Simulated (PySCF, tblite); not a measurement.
# C₃H₇BrO₂Si₂: geometry, infrared bands and NMR shifts

Aim: predict the infrared bands and NMR shifts of C₃H₇BrO₂Si₂ (`[SiH3][C@@H]1O[SiH2]O/C1=C\Br`).

Computed with tblite 0.8.0 and PySCF 2.14.0, with density-fitted response routines of our own, on a single molecule in the gas phase. Atoms count from 0, in the outputs and in this text.

### Step 1. Starting geometry

15 atoms, charge 0, multiplicity 1; geometry from: force field or distance geometry start.

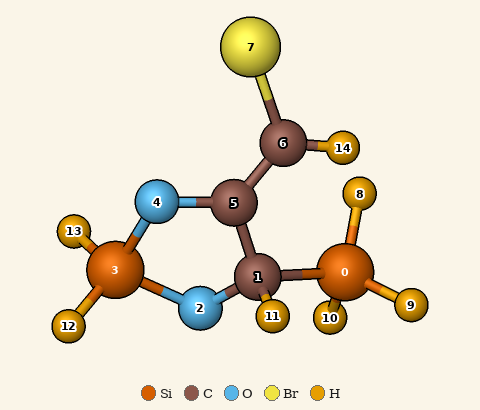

The starting geometry (silicon orange, carbon brown, oxygen blue, bromine yellow, hydrogen amber), atoms numbered; sticks join atoms by distance.

### Step 2. Optimising the geometry with GFN2-xTB

Job settings and geometry (Å):

```
{"job": {"kind": "relax", "xc": "GFN2-xTB", "basis": "xTB"}, "charge": 0, "multiplicity": 1}
Si     1.920200    -0.666500    -0.294900
C      0.170600    -0.585400     0.394900
O     -0.575700    -1.447900    -0.366800
Si    -2.188600    -0.798800    -0.348800
O     -1.801500     0.722400     0.401000
C     -0.417400     0.751200     0.387700
C      0.343800     1.870500     0.372300
Br    -0.453100     3.602400     0.362000
H      2.222200     0.530500    -1.056100
H      2.871600    -0.862400     0.804800
H      2.014400    -1.814000    -1.235300
H      0.226400    -0.945500     1.458600
H     -3.127800    -1.601100     0.446800
H     -2.628800    -0.574900    -1.724700
H      1.419300     1.827500     0.376500
```

Run with:

```bash
> OMP_NUM_THREADS=1 python probes_run.py task.json out
```

One launch serves the whole session: the jobs run in the order shown.

Log:

```text
step      E/eV     max force
  0    -700.03495    3.312
  1    -700.33593    1.704
  2    -700.45031    1.124
  3    -700.49446    0.542
  4    -700.52497    0.321
  5    -700.53772    0.299
  6    -700.56208    0.369
  7    -700.57587    0.312
  8    -700.58971    0.275
  9    -700.60212    0.226
 10    -700.61460    0.309
 11    -700.62564    0.281
 12    -700.63547    0.238
 13    -700.64449    0.254
 14    -700.65407    0.235
 15    -700.66482    0.317
 16    -700.67651    0.289
 17    -700.68659    0.225
 18    -700.69342    0.214
 19    -700.69810    0.153
 20    -700.70132    0.141
 21    -700.70423    0.138
 22    -700.70805    0.160
 23    -700.71273    0.170
 24    -700.71758    0.182
 25    -700.72157    0.211
 26    -700.72449    0.177
 27    -700.72697    0.121
 28    -700.72977    0.138
 29    -700.73260    0.138
 30    -700.73503    0.152
 31    -700.73748    0.158
 32    -700.74099    0.179
 33    -700.74628    0.206
 34    -700.75223    0.192
 35    -700.75594    0.136
 36    -700.75686    0.196
 37    -700.75845    0.079
 38    -700.75941    0.095
 39    -700.76133    0.094
 40    -700.76285    0.084
 41    -700.76429    0.111
 42    -700.76564    0.129
 43    -700.76741    0.129
 44    -700.76947    0.116
 45    -700.77158    0.127
 46    -700.77379    0.136
 47    -700.77622    0.118
 48    -700.77846    0.120
 49    -700.78020    0.113
 50    -700.78150    0.088
 51    -700.78273    0.097
 52    -700.78421    0.109
 53    -700.78591    0.116
 54    -700.78708    0.105
 55    -700.78877    0.079
 56    -700.78992    0.069
 57    -700.79137    0.076
 58    -700.79242    0.105
 59    -700.79423    0.131
 60    -700.79619    0.115
 61    -700.79807    0.078
 62    -700.79904    0.067
 63    -700.79950    0.066
 64    -700.79993    0.070
 65    -700.80062    0.079
 66    -700.80171    0.070
 67    -700.80273    0.062
 68    -700.80318    0.041
 69    -700.80352    0.043
 70    -700.80397    0.059
 71    -700.80470    0.076
 72    -700.80564    0.086
 73    -700.80662    0.091
 74    -700.80766    0.101
 75    -700.80908    0.088
 76    -700.81097    0.098
 77    -700.81305    0.103
 78    -700.81411    0.128
 79    -700.81553    0.086
 80    -700.81631    0.079
 81    -700.81847    0.087
 82    -700.81945    0.093
 83    -700.82061    0.059
 84    -700.82118    0.071
 85    -700.82150    0.061
 86    -700.82197    0.058
 87    -700.82264    0.065
 88    -700.82318    0.061
 89    -700.82378    0.059
 90    -700.82440    0.074
 91    -700.82503    0.076
 92    -700.82564    0.068
 93    -700.82632    0.058
 94    -700.82715    0.071
 95    -700.82808    0.053
 96    -700.82879    0.063
 97    -700.82916    0.057
 98    -700.82910    0.116
 99    -700.82989    0.063
100    -700.83044    0.056
101    -700.83162    0.073
102    -700.83255    0.082
103    -700.83320    0.053
104    -700.83351    0.038
105    -700.83372    0.040
106    -700.83396    0.038
107    -700.83420    0.037
108    -700.83443    0.035
109    -700.83461    0.018
110    -700.83474    0.025
111    -700.83480    0.024
112    -700.83486    0.017
113    -700.83489    0.012
114    -700.83491    0.012
115    -700.83493    0.012
116    -700.83496    0.015
117    -700.83500    0.018
118    -700.83503    0.020
119    -700.83506    0.016
120    -700.83508    0.008
```

The steps of the relaxation: (not every step is listed)

```
step  energy from step 0 (eV)  largest force (eV/Å)
   0                   0.0000                3.3117
   1                  -0.3010                1.7038
   2                  -0.4154                1.1245
   3                  -0.4595                0.5419
   4                  -0.4900                0.3209
   5                  -0.5028                0.2991
   6                  -0.5271                0.3689
   7                  -0.5409                0.3117
   8                  -0.5548                0.2754
  18                  -0.6585                0.2139
  28                  -0.6948                0.1376
  38                  -0.7245                0.0951
  48                  -0.7435                0.1204
  58                  -0.7575                0.1050
  68                  -0.7682                0.0412
  78                  -0.7792                0.1275
  88                  -0.7882                0.0615
  98                  -0.7942                0.1160
 108                  -0.7995                0.0351
 115                  -0.8000                0.0122
 116                  -0.8000                0.0152
 117                  -0.8001                0.0176
 118                  -0.8001                0.0196
 119                  -0.8001                0.0156
 120                  -0.8001                0.0081
```

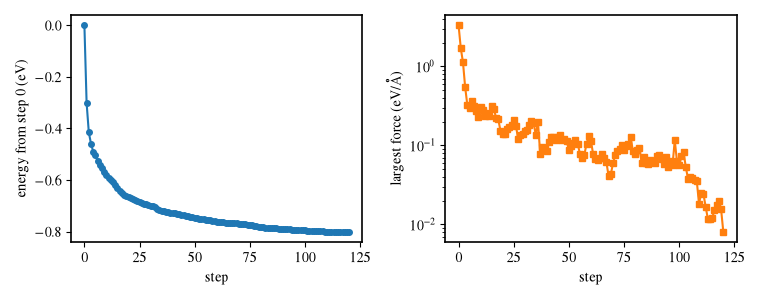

Energy and force, step by step.

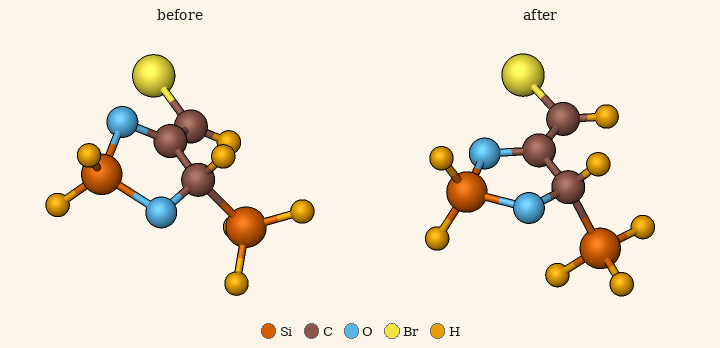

Before and after, at one scale.

Close pairs (by a distance rule), those that changed most:

```
   bond  before (Å)  after (Å)  change (Å)
 O2–Si3       1.739      1.634      -0.105
 Si3–O4       1.740      1.654      -0.085
  C1–O2       1.372      1.416      +0.044
  C1–C5       1.460      1.503      +0.042
  O4–C5       1.384      1.342      -0.042
 Si0–C1       1.882      1.917      +0.034
 C1–H11       1.124      1.094      -0.030
Si0–H10       1.487      1.460      -0.027
```

The end geometry stands in the next job.

### Step 3. Infrared spectrum with GFN2-xTB

Job settings and geometry (Å):

```
{"job": {"kind": "ir", "xc": "GFN2-xTB", "basis": "xTB"}, "charge": 0, "multiplicity": 1}
Si     1.783390    -0.821225    -0.591741
C      0.254958    -0.596389     0.542540
O     -0.738125    -1.493534     0.081179
Si    -2.023028    -0.721018    -0.567508
O     -1.491666     0.804170    -0.210115
C     -0.318534     0.788878     0.442212
C      0.264936     1.882192     0.918510
Br    -0.508457     3.590571     0.711525
H      1.392188    -0.429599    -1.944132
H      2.833145     0.056274    -0.073237
H      2.153425    -2.232020    -0.536142
H      0.480048    -0.842880     1.584855
H     -3.226209    -0.996057     0.194295
H     -2.064371    -0.849930    -2.013702
H      1.203888     1.868556     1.439550
```

Log:

```text
mode    cm-1     km/mol
  1      68.0      0.55
  2      77.2      0.18
  3      97.7      0.80
  4     119.3      0.41
  5     129.9      3.91
  6     183.2      5.94
  7     262.9     10.25
  8     309.6      4.64
  9     475.3      0.79
 10     480.9      9.32
 11     509.9     25.54
 12     523.1     23.23
 13     566.1     52.02
 14     611.8    111.63
 15     641.3     37.07
 16     666.9    101.44
 17     696.8     11.29
 18     720.0     73.96
 19     727.3      9.44
 20     746.6    176.33
 21     771.0    154.06
 22     776.3    443.27
 23     810.0    190.00
 24     830.4    177.54
 25     847.3    130.94
 26     978.1    105.38
 27    1071.2     44.91
 28    1129.4    155.52
 29    1141.0      8.44
 30    1231.3     18.66
 31    1245.3    139.70
 32    1684.4     53.59
 33    2277.9    214.41
 34    2294.6    204.47
 35    2309.9    307.61
 36    2356.7    366.49
 37    2391.6    151.65
 38    2906.0     34.96
 39    3130.9     17.67
```

Which atoms move in the most intense modes:

```
cm⁻¹  km/mol                       atoms
 747   176.3           H9 48 %, H10 30 %
 776   443.3  H9 34 %, H8 26 %, H10 20 %
 810   190.0          H13 40 %, H12 38 %
 830   177.5           O2 41 %, Si3 30 %
2278   214.4                     H9 96 %
2295   204.5                     H8 96 %
2310   307.6                    H10 96 %
2357   366.5          H13 73 %, H12 22 %
```

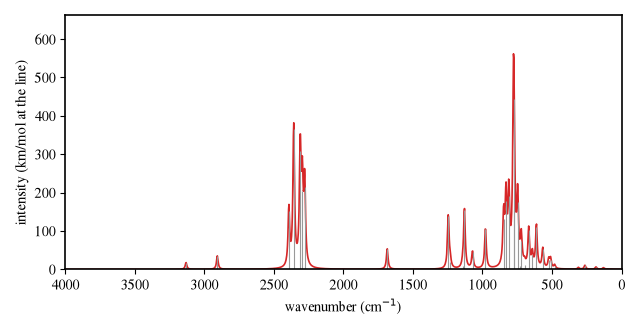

The infrared spectrum from these modes, unscaled. Lines are broadened to a width of 14 cm⁻¹ (Lorentzian).

### Step 4. Shielding tensors: PBE0/pcSseg-1

Settings changed since step 3:

```diff
@@ -1,2 +1,2 @@
-{"job": {"kind": "ir", "xc": "GFN2-xTB", "basis": "xTB"}, "charge": 0, "multiplicity": 1}
+{"job": {"kind": "nmr", "xc": "PBE0", "basis": "pcSseg-1"}, "charge": 0, "multiplicity": 1}
 Si     1.783390    -0.821225    -0.591741
```

Level: GIAO PBE0/pcSseg-1 NMR shielding, non-relativistic, gas phase.

Log:

```text
coarse grid: 63360 points
cycle   1  E = -3420.8388606804  dE =  8.963e-02  |g| = 1.083e+00  |ddm| = 3.858e+00
cycle   2  E = -3420.6693446812  dE =  1.695e-01  |g| = 1.336e+00  |ddm| = 2.022e+00
cycle   3  E = -3420.9607033026  dE = -2.914e-01  |g| = 2.584e-01  |ddm| = 1.541e+00
cycle   4  E = -3420.9711227345  dE = -1.042e-02  |g| = 7.687e-02  |ddm| = 2.575e-01
cycle   5  E = -3420.9721094259  dE = -9.867e-04  |g| = 3.229e-02  |ddm| = 9.026e-02
cycle   6  E = -3420.9723596698  dE = -2.502e-04  |g| = 5.695e-03  |ddm| = 3.071e-02
cycle   7  E = -3420.9723645832  dE = -4.913e-06  |g| = 2.222e-03  |ddm| = 7.422e-03
final grid: 130576 points
cycle   8  E = -3420.9723170828  dE =  1.396e-06  |g| = 3.427e-03  |ddm| = 6.331e-03
cycle   9  E = -3420.9723134006  dE =  3.682e-06  |g| = 5.446e-03  |ddm| = 9.253e-03
cycle  10  E = -3420.9723196746  dE = -6.274e-06  |g| = 3.373e-04  |ddm| = 5.545e-03
cycle  11  E = -3420.9723197013  dE = -2.674e-08  |g| = 5.257e-05  |ddm| = 3.609e-04
cycle  12  E = -3420.9723197018  dE = -4.957e-10  |g| = 1.446e-05  |ddm| = 5.829e-05
converged SCF energy = -3420.9723197018

GIAO shielding tensors (ppm)
atom      isotropic    diamagn.    paramagn.     s11        s22        s33       span
  0 Si     414.178     879.892    -465.713    385.514    401.316    455.706     70.192
  1 C      118.319     251.309    -132.990     91.272    103.271    160.414     69.142
  2 O      304.057     396.848     -92.791    240.858    287.972    383.341    142.483
  3 Si     348.348     881.228    -532.880    325.388    341.201    378.455     53.067
  4 O      193.517     395.331    -201.814    109.784    223.429    247.338    137.553
  5 C       24.094     254.615    -230.521    -78.044     57.701     92.625    170.669
  6 C       92.600     251.706    -159.107     19.859    124.333    133.607    113.748
  7 Br    2238.557    3120.820    -882.262   1722.060   2162.906   2830.706   1108.646
  8 H       27.998      29.441      -1.443     24.612     27.510     31.873      7.260
  9 H       27.893      29.341      -1.448     24.139     26.907     32.633      8.495
 10 H       27.576      28.756      -1.179     24.044     25.453     33.232      9.189
 11 H       26.673      30.652      -3.979     23.049     26.604     30.367      7.318
 12 H       26.480      28.971      -2.491     22.766     23.556     33.117     10.350
 13 H       26.439      29.673      -3.234     23.208     23.524     32.586      9.378
 14 H       26.733      31.096      -4.363     20.455     27.532     32.212     11.756
```

It took 95 s on 1 thread of Arm Neoverse N1, shared host; peak memory 1 GiB.

Shifts follow as δ = σ(reference) − σ, with reference shieldings (ppm) from runs at the same level and on the same kind of geometry: 1H TMS 31.72, 13C TMS 186.9, 29Si TMS 349.2, 17O H2O 336.1, 79Br HBr 2622. The references are single molecules in the gas phase, so shifts against H2O, NH3, PH3, H3PO4 or CFCl3 are not on the usual liquid scales and can be off by tens of ppm. Atoms listed in one row are averaged.

```
      atoms                                                  environment  σ (ppm)  δ (ppm)  δ scaled to CDCl3
         C5                                 alkene carbon bearing oxygen     24.1    162.8              157.0
         C6                β carbon of an enol-ether or enamine type C=C     92.6     94.3               75.3
         C1                            allylic sp3 CH bonded to O and Si    118.3     68.6               65.0
        H13    hydrogen on a silicon bonded to 2 O, in a 5-membered ring    26.44     5.28                  –
        H12    hydrogen on a silicon bonded to 2 O, in a 5-membered ring    26.48     5.24                  –
        H11             hydrogen on an allylic sp3 CH bonded to O and Si    26.67     5.04               4.86
        H14  hydrogen on a β carbon of an enol-ether or enamine type C=C    26.73     4.98               4.80
H8, H9, H10                            hydrogen on a silicon bonded to C    27.82     3.89                  –
        Si3             silicon bonded to 2 O, 2 H, in a 5-membered ring    348.3      0.8                  –
        Si0                                     silicon bonded to C, 3 H    414.2    -65.0                  –
         O4                 oxygen bonded to C, Si, in a 5-membered ring    193.5    142.6                  –
         O2                 oxygen bonded to C, Si, in a 5-membered ring    304.1     32.0                  –
        Br7                                          bromine bonded to C     2239      383                  –
```

The scaled column applies a straight-line fit of computed shieldings to shifts measured in CDCl3, with any fitted terms for Cl, Br or S neighbours (root-mean-square error 0.16 ppm for H, 1.9 ppm for C).

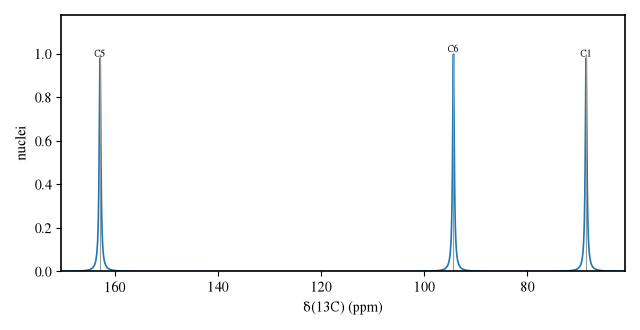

13C lines at the computed shifts, without couplings. Lines are broadened to a width of 0.38 ppm (Lorentzian).

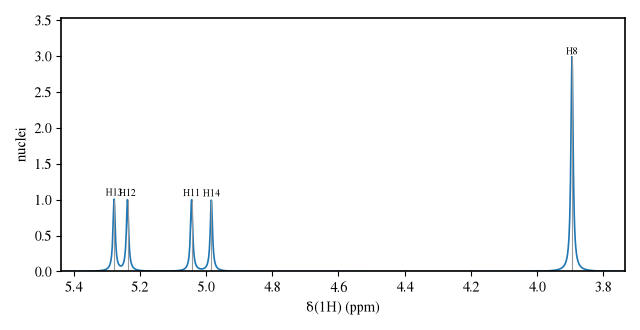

1H lines at the computed shifts, without couplings. Lines are broadened to a width of 0.01 ppm (Lorentzian).

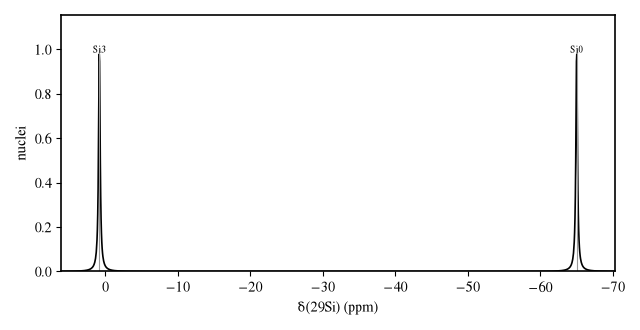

29Si lines at the computed shifts, without couplings. Lines are broadened to a width of 0.26 ppm (Lorentzian).

Charges from the same density, by scheme (e):

```
atoms  Mulliken    IAO  Hirshfeld  ESP fit
  Si0      0.56   0.62       0.31     0.35
   C1     -0.12  -0.20      -0.04    -0.03
   O2     -0.61  -0.65      -0.24    -0.49
  Si3      0.97   1.23       0.49     0.86
   O4     -0.56  -0.58      -0.20    -0.46
   C5      0.25   0.18       0.06     0.53
   C6     -0.23  -0.33      -0.11    -0.68
  Br7     -0.08   0.02      -0.04     0.01
```

Mulliken charges:

Si0 0.56; C1 -0.12; O2 -0.61; Si3 0.97; O4 -0.56; C5 0.25; C6 -0.23; Br7 -0.08; H8 -0.07; H9 -0.08; H10 -0.07; H11 0.17; H12 -0.11; H13 -0.12; H14 0.13

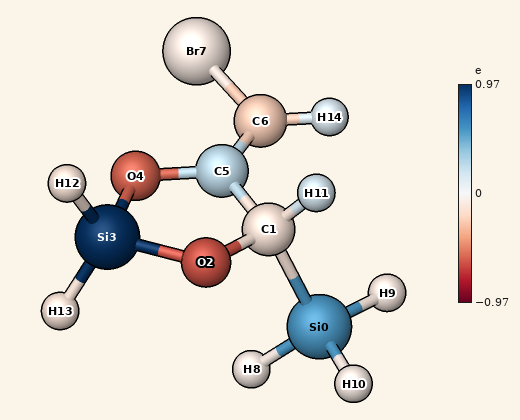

Mulliken charges, as colours on the atoms.

Mayer bond orders: Si0–C1 0.83, C1–O2 0.84, O2–Si3 0.99, Si3–O4 0.92, O4–C5 1.02, C5–C6 1.65, C6–Br7 1.09, C5–C1 1.01.

Ring of atoms C1, O2, Si3, O4, C5: NICS(0) -5.8, NICS(1) -2.2, NICS(1)zz -4.6 ppm (means of both faces).

Orbitals, density, ELF and potential are computed afterwards from the orbital file.

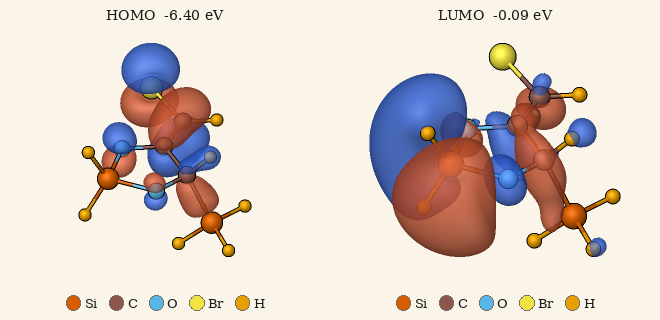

Frontier orbitals at PBE0/pcSseg-1; each surface holds 70 % of the orbital's density, blue and red mark the sign.

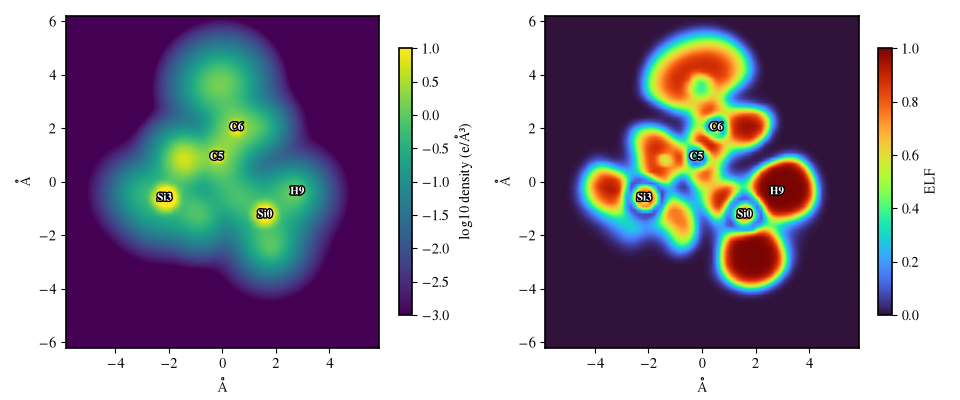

Density (left) and ELF (right) in a plane through or near 5 of the atoms.

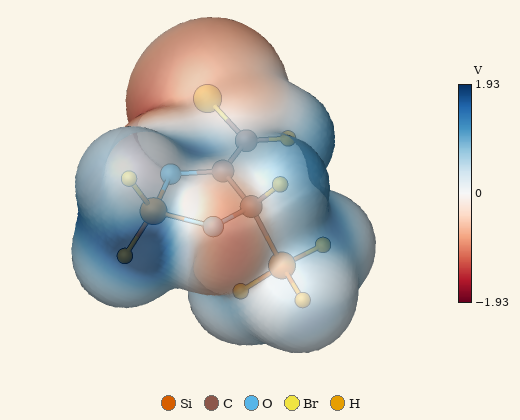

The potential that a unit positive charge feels on the 0.002 e/bohr³ surface, from -1.15 V near O4 to 1.93 V near Si3.

### Step 5. Summary of results

| quantity | value |
| --- | --- |
| strongest single infrared mode (GFN2-xTB) | 776 cm⁻¹, 443 km/mol |
| zero-point energy (GFN2-xTB) | 55.5 kcal/mol |
| 13C shifts against TMS (PBE0/pcSseg-1) | 162.8, 94.3, 68.6 ppm |
| 1H shifts against TMS (PBE0/pcSseg-1, means over atoms taken as alike) | 5.28, 5.24, 5.04, 4.98, 3.89 ppm |
| 29Si shifts against TMS (PBE0/pcSseg-1) | 0.8, -65.0 ppm |
| 17O shifts against H2O (PBE0/pcSseg-1) | 142.6, 32.0 ppm |
| 79Br shifts against HBr (PBE0/pcSseg-1) | 383 ppm |
| surface potential, least and greatest | -1.15 V and 1.93 V |

What this shows: The optimisation took 120 steps and gained 0.800 eV; among the close pairs (by a distance rule), O2–Si3 changed most, from 1.739 to 1.634 Å. No mode is imaginary among the 39: a minimum at this level. The strongest single mode, at 776 cm⁻¹, is spread over several atoms, H9, H8, H10 among them. GFN2-xTB is a fitted tight-binding method: band positions and strengths are rough. Its intensities can rank the bands wrongly. C6 stands next to heavy halogen, whose spin-orbit shielding this run leaves out, so the computed shift lies too far downfield, most of all for carbon beside Br or I. C5 (alkene carbon bearing oxygen) lies farthest downfield among carbon, at 162.8 ppm; an sp2 carbon further deshielded by the attached heteroatom. At PBE0/pcSseg-1: Shielding is most anisotropic at Br7 (span 1109 ppm, paramagnetic term -882 ppm). Spin-orbit coupling is left out, which matters for shieldings and couplings at and beside the heavy atoms.
